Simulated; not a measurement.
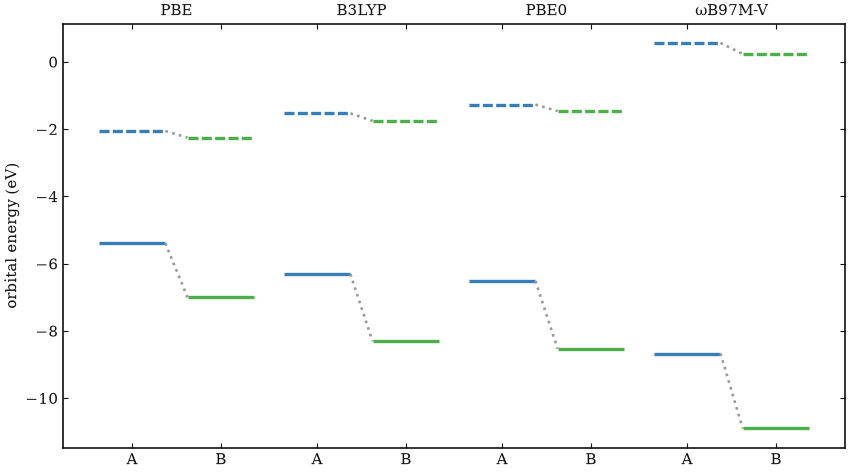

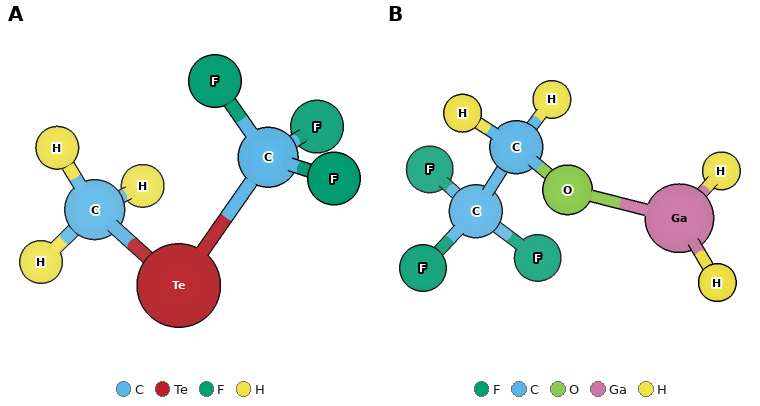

One change: A, C₂H₃F₃Te (SMILES C[Te]C(F)(F)F), becomes B, C₂H₄F₃GaO (SMILES FC(F)(F)C[O][GaH2]). CH₃Te (bound through Te) on C is replaced by CH₄GaO (bound through C). HOMO (solid) and LUMO (dashed) computed in def2-TZVPP at PBE0-D4/def2-TZVP geometries, both minima by their frequencies, gas phase. Empty levels above zero depend strongly on the basis.

Q: What does the change do to HOMO and LUMO?

A: PBE: the HOMO falls by 1.61 eV, the LUMO falls by 0.20 eV, and the separation goes from 3.34 to 4.75 eV. B3LYP: the HOMO falls by 2.00 eV, the LUMO falls by 0.23 eV, and the separation goes from 4.78 to 6.56 eV. PBE0: the HOMO falls by 2.02 eV, the LUMO falls by 0.19 eV, and the separation goes from 5.24 to 7.07 eV. ωB97M-V: the HOMO falls by 2.23 eV, the LUMO falls by 0.33 eV, and the separation goes from 9.24 to 11.14 eV.

Q: Do the functionals agree on the effect?

A: They agree on the direction for both levels; the HOMO shift lies between −2.23 and −1.61 eV and the LUMO shift between −0.33 and −0.19 eV, while the separations themselves differ by up to 6.4 eV between functionals.

Caveats: core potentials past krypton; spin-orbit coupling is left out, and with Te it can shift these values; one conformer of each flexible molecule.
